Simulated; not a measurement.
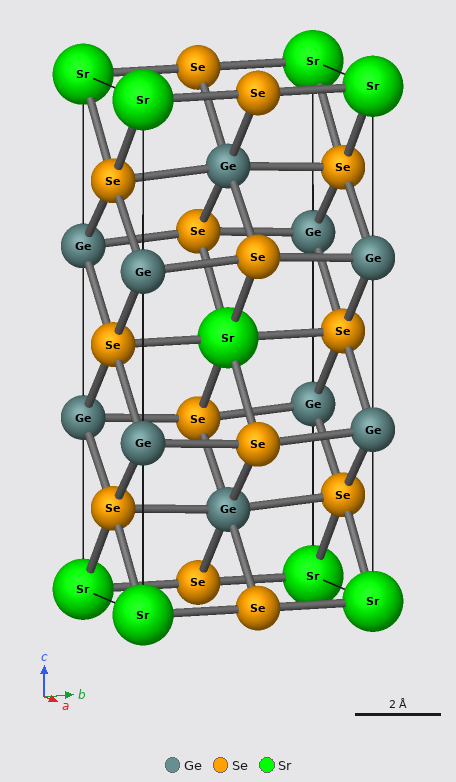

Figure 1. The structure (ball-and-stick view of the cell 2 times as large as that of the calculation, set on its symmetry axes, seen slightly off an axis). An atom can appear more than once, as a periodic image.

SrGe$_{2}$Se$_{3}$: single-point calculation

SrGe$_{2}$Se$_{3}$ (6 atoms in the cell), computed with DFT, r2SCAN, plane waves, PAW, no spin polarisation.

The structure was built on a prototype by a generator; it need not be a known phase. The geometry comes from this level: r2SCAN. It belongs to a series of runs on one base structure; here: volume -3%.

Input file:
```yaml
crystal:
  lattice:
    - [-2.0457381676, 2.9153200737, 6.2054655235]
    - [2.0457381676, -2.9153200737, 6.2054655235]
    - [2.0457381676, 2.9153200737, -6.2054655235]
  atoms:
    - { symbol: Ge, position: [0.3333725502, 0.3333725502, 0.0] }
    - { symbol: Se, position: [0.818022969, 0.318022969, 0.5] }
    - { symbol: Ge, position: [0.6666274498, 0.6666274498, 0.0] }
    - { symbol: Se, position: [0.181977031, 0.681977031, 0.5] }
    - { symbol: Sr, position: [0.0, 0.0, 0.0] }
    - { symbol: Se, position: [0.5, 0.0, 0.5] }
kpoints:
  mp_grid: { grid: [6, 6, 6] }
hamiltonian:
  xc: r2scan
scf:
  occupations: { method: fixed }
  n_extra_bands: 5
output:
  forces: true
  stress: true
  eigenvalues: true
```

Command:
```bash
dft run input.yaml --threads 2 --pin off --max-ram 3686MiB --backend cpu --events-out ev --progress --plain --runs-dir out
```

Log:
```
basis.fft_grid_basis auto: the FFT boxes are laid along the combinations [[1, 0, 1], [0, 1, 1], [0, 0, 1]] of the cell's own vectors, 5.831, 4.091 and 7.155 Å long. The dense box has 45×30×54 points. Along the cell's own vectors, as sized, it would have 54×54×54, 2.16 times as many. Of the 8 symmetry operations that the crystal satisfies within crystal.symmetry.tolerance (time reversal apart; of a slab, those that keep its plane) the dense box along the cell's own vectors carries 8, and the one as laid loses 6 of those. basis.fft_grid_basis: typed keeps the cell's own vectors: state it where this run's energies or levels are differenced outside the engine with another run's, or held beside a run that keeps those vectors.
scf.n_extra_bands = 5 over 43 filled bands (N_el = 86.0): the run solves 48 bands
Engine: dft, aarch64-unknown-linux-gnu
Pseudopotentials: kind: paw
Pseudopotential: Ge, paw, valence charge 14, recommended cutoff 500 eV (meta_gga), Ge.paw
Pseudopotential: Se, paw, valence charge 16, recommended cutoff 500 eV (meta_gga), Se.paw
Pseudopotential: Sr, paw, valence charge 10, recommended cutoff 500 eV (meta_gga), Sr.paw
Functional definition: r2SCAN
  parameter k0 = 0.174
  parameter k1 = 0.065
  parameter a1 = 4.9479
  exchange = r2scan_x(k0 = k0, k1 = k1, a1 = a1)
  correlation = r2scan_c
Crystal: 6 atoms, lattice volume = 148.037 Å³
Basis set: ecut = 500 eV, 3739 PW (Γ), FFT grids on a1+a3, a2+a3, a3, exchange–correlation on 180×120×216 points (64 copies of the dense FFT grid, shifted against one another)
Bands: 48, of which v1, the nominal top of the filled ones, is band 43 counted from 1 (42 counted from 0)
Symmetry: 8 space group operations
Space group: Immm (ITA 71), of the structure as read, at distance tolerance 5.3e-5 Å
k-points: 46 of 216
Non-local potential: Ge, projectors of the file, l = 0: 2, l = 1: 2, l = 2: 3, l = 3: 1
Non-local potential: Se, projectors of the file, l = 0: 2, l = 1: 2, l = 2: 3, l = 3: 1
Non-local potential: Sr, projectors of the file, l = 0: 3, l = 1: 2, l = 2: 2
PAW form: soft (Blöchl's): semilocal exchange-correlation on the pseudo side does not see the compensation charge
PAW frozen core: Ge, regenerated for the run's functional (the file was generated under x = pbe(κ = 0.804, μ = 0.2195149727645171), c = pbe(β = 0.06672455060314922))
PAW frozen core: Se, regenerated for the run's functional (the file was generated under x = pbe(κ = 0.804, μ = 0.2195149727645171), c = pbe(β = 0.06672455060314922))
PAW frozen core: Sr, regenerated for the run's functional (the file was generated under x = pbe(κ = 0.804, μ = 0.2195149727645171), c = pbe(β = 0.06672455060314922))
PAW one-centre angular grid: Ge, 590 points (default); XC on 160 Gauss nodes
PAW one-centre angular grid: Se, 590 points (default); XC on 160 Gauss nodes
PAW one-centre angular grid: Sr, 302 points (default); XC on 160 Gauss nodes
Initial density: superposition of atomic densities (neutral atoms: chi_scale 0, normalization atom), corrected by the library's trained network
Initial wavefunctions: pseudopotential atomic-orbital guess
Functional: x = r2scan, c = r2scan; τ floored in thin density (d = 2e-4 eV/Å³)
SCF iter   1: F=—  HF=-28600.068867 eV  |F-HF|=—  |Δ(HF+E_count)|=         —  Δρ=5.12e-3  dr2=5.04e-2  dr2_τ=1.79e-2  ethr=1.77e-3  ⟨swp⟩=5.0  Hψ=7714  notcnv=0  defer=106
preconditioner: auto → Resta (q_TF=auto, 2.492 Å⁻¹)  ε∞=3.8  [insulator: Δε(μ)=1.138 eV  Ē_g=10.600 eV  n_scr=38 (ndim 8)  ℏωp=17.8 eV  f_vac=0.011  ε∞_Penn≈3.8]
SCF iter   2: F=—  HF=-28600.129152 eV  |F-HF|=—  |Δ(HF+E_count)|=   6.03e-2  Δρ=2.42e-3  dr2=1.11e-2  dr2_τ=3.95e-4  ethr=5.86e-5  ⟨swp⟩=2.4  Hψ=4762  notcnv=0  defer=138
SCF iter   3: F=—  HF=-28600.128642 eV  |F-HF|=—  |Δ(HF+E_count)|=   5.11e-4  Δρ=1.04e-3  dr2=1.76e-3  dr2_τ=7.37e-5  ethr=1.29e-5  ⟨swp⟩=2.7  Hψ=2743  notcnv=0  defer=138
SCF iter   4: F=—  HF=-28600.128829 eV  |F-HF|=—  |Δ(HF+E_count)|=   1.87e-4  Δρ=2.95e-4  dr2=9.83e-5  dr2_τ=3.53e-6  ethr=2.05e-6  ⟨swp⟩=2.2  Hψ=3047  notcnv=0  defer=138
SCF iter   5: F=—  HF=-28600.128880 eV  |F-HF|=—  |Δ(HF+E_count)|=   5.12e-5  Δρ=4.36e-5  dr2=3.29e-6  dr2_τ=9.71e-7  ethr=1.14e-7  ⟨swp⟩=2.0  Hψ=3685  notcnv=0  defer=134
SCF iter   6: F=—  HF=-28600.128879 eV  |F-HF|=—  |Δ(HF+E_count)|=   1.41e-6  Δρ=2.28e-5  dr2=8.85e-7  dr2_τ=1.20e-7  ethr=3.83e-9  ⟨swp⟩=2.0  Hψ=4140  notcnv=0  defer=135
SCF iter   7: F=-28600.128879 eV  HF=-28600.128879 eV  |F-HF|=3.92e-8  |Δ(HF+E_count)|=   1.79e-7  Δρ=7.39e-6  dr2=9.21e-8  dr2_τ=1.47e-8  ethr=1.16e-10  ⟨swp⟩=11.2  Hψ=13708  notcnv=0
SCF 1 converged in 7 iterations: F = -28600.128879 eV  dr2 = 9.21e-8
  greatest PAW one-centre occupation: 1.000 electrons in one spin orbital (limit 2), on the Se atom at site 5 (counted from 0), in its partial waves of l = 2
```

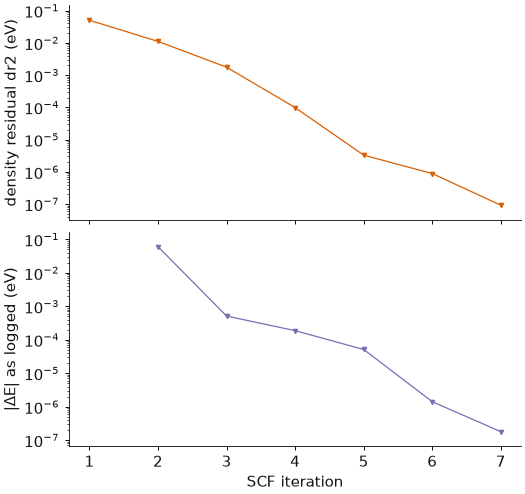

Figure 2. Convergence of the self-consistent field: density residual dr2 and size of the energy change against the SCF iteration. The residual falls at every step.

```
SCF converged after 7 iterations
Free energy (F): -28600.128879 eV
Harris-Foulkes:  -28600.128879 eV  (|F-HF|=3.92e-8)
Internal energy: -28600.128879 eV  (E = F + TS)
E sigma→0 (E₀):  -28600.128879 eV
Fermi energy:    8.228625 eV
--- Per-component energies (eV) ---
  E_band       = -1553.237288
  E_kinetic    = 822.367914
  E_local      = -12678.368825  (includes V_loc(G=0)·N_el)
  E_nonlocal   = -757.849465
  E_hartree    = 5852.933628
  E_xc         = -597.933580
  E_vxc        = -632.439860  (∫ρ·V_xc dr)
  E_paw        = -12544.705378  (= ΣΔE_a)
  E_vpaw       = -45.572758  (= ΣTr[D̂ρ^β])
  E_aug_tail   = -0.000599  (compensation charges beyond the density's cutoff)
  E_vtau       = 32.755073  (kinetic-family band-sum trace: ∫τ·v_τ [+ j·A + Jᵃ·Aᵃ] dr)
  E_ewald      = -8688.960696
  E_core_change = -7.611879  (= ΣΔE_core)
  E_smearing   = -0.000000  (= −TS)
  E_closure    = -0.000000  (closes the sum)
  Σ components = -28600.128879   (vs F -28600.128879, Δ=0.00e0)
--- Forces (eV/Å), atoms counted from 1 ---
  atom   1  Ge     0.00000000     0.00000000     0.04312178
  atom   2  Se     0.00000000     0.00000000     0.01041923
  atom   3  Ge     0.00000000     0.00000000    -0.04312178
  atom   4  Se     0.00000000     0.00000000    -0.01041923
  atom   5  Sr     0.00000000     0.00000000     0.00000000
  atom   6  Se     0.00000000     0.00000000     0.00000000
  max |Σ_I F_I| component: 0.00e0 eV/Å
--- Stress (GPa, compression-positive) ---
        1.702917       0.000000       0.000000
        0.000000       1.732567       0.000000
        0.000000       0.000000       1.821546
  P = ⅓ Tr σ = 1.7523 GPa (17.523 kbar)
--- Band table (eV; the first three rows and the last of 46) ---
  k-point 0: bands = ["-39.6602", "-39.6602", "-39.6474", "-39.6471", "-39.6418", "-39.6416", "-39.6136", "-39.6136", "-39.6081", "-39.6081", "-39.3686", "-39.3661", "-39.2978", "-39.2950", "-39.2798", "-27.4016", "-16.9660", "-16.9624", "-16.9578", "-16.9578", "-16.9576", "-16.9558", "-16.9556", "-16.9534", "-16.9533", "-16.9528", "-8.9966", "-8.9146", "-8.8319", "-5.7822", "-4.4344", "-4.1883", "0.0338", "2.0495", "3.3935", "5.1035", "5.2954", "5.4382", "6.2805", "6.5011", "7.0218", "7.2564", "7.6054", "10.7754", "11.4126", "12.1471", "12.2629", "12.2826"]
  k-point 1: bands = ["-39.6602", "-39.6602", "-39.6474", "-39.6472", "-39.6418", "-39.6416", "-39.6136", "-39.6136", "-39.6080", "-39.6080", "-39.3686", "-39.3661", "-39.2978", "-39.2950", "-39.2798", "-27.3990", "-16.9650", "-16.9626", "-16.9589", "-16.9584", "-16.9574", "-16.9564", "-16.9551", "-16.9537", "-16.9526", "-16.9519", "-8.9699", "-8.9384", "-8.9037", "-5.5101", "-4.3080", "-4.2900", "0.0119", "1.4826", "4.0475", "4.5258", "4.5714", "5.4239", "6.1490", "6.7284", "6.8941", "7.5357", "7.6694", "10.6297", "10.6955", "11.8780", "12.3690", "12.6310"]
  k-point 2: bands = ["-39.6601", "-39.6601", "-39.6473", "-39.6473", "-39.6417", "-39.6417", "-39.6137", "-39.6137", "-39.6080", "-39.6079", "-39.3687", "-39.3660", "-39.2978", "-39.2950", "-39.2797", "-27.3937", "-16.9631", "-16.9629", "-16.9610", "-16.9598", "-16.9567", "-16.9566", "-16.9553", "-16.9547", "-16.9511", "-16.9502", "-9.0380", "-8.9762", "-8.9147", "-4.8679", "-4.4841", "-4.0467", "-0.0008", "0.2499", "3.9294", "4.1020", "4.9692", "5.6812", "6.0015", "6.3348", "6.6852", "6.9782", "7.9247", "10.2236", "10.5665", "10.8179", "11.5901", "12.9702"]
  k-point 45: bands = ["-39.6603", "-39.6602", "-39.6474", "-39.6471", "-39.6418", "-39.6416", "-39.6136", "-39.6135", "-39.6081", "-39.6080", "-39.3686", "-39.3661", "-39.2978", "-39.2950", "-39.2798", "-27.4016", "-16.9667", "-16.9617", "-16.9589", "-16.9581", "-16.9567", "-16.9558", "-16.9551", "-16.9541", "-16.9534", "-16.9519", "-9.0198", "-8.9151", "-8.8322", "-5.3388", "-4.8210", "-4.4224", "1.0170", "1.2837", "3.2816", "5.1701", "5.4112", "5.6229", "6.5253", "6.6098", "6.8279", "7.0859", "8.2074", "9.6919", "10.0534", "10.8190", "12.0902", "12.4039"]
```

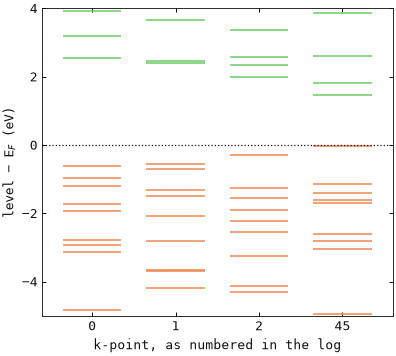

Figure 3. Kohn–Sham levels near the Fermi level (dotted) at the few k-points that the log prints; levels within 0.02 eV of each other stand side by side. Among these points the highest filled and lowest empty levels are 1.48 eV apart; the gap on the full mesh, 1.12 eV, has an edge at a point that isn't printed.

Key numbers:

| quantity | value |
| --- | --- |
| outcome | converged |
| space group (tolerance 0.01 Å) | Immm (71) |
| electrons treated | 86 |
| free energy | −28600.1289 eV |
| Fermi energy | 8.229 eV |
| gap on the k-point mesh | 1.12 eV |
| pressure | 1.75 GPa |
| largest force (length of the vector) | 0.043 eV/Å |
| hardware | 2 threads of Arm Neoverse V2, 24 GiB of memory available, shared host |
| wall time | 17 s (CPU time 34 s) |
| peak memory | 0.88 GiB |
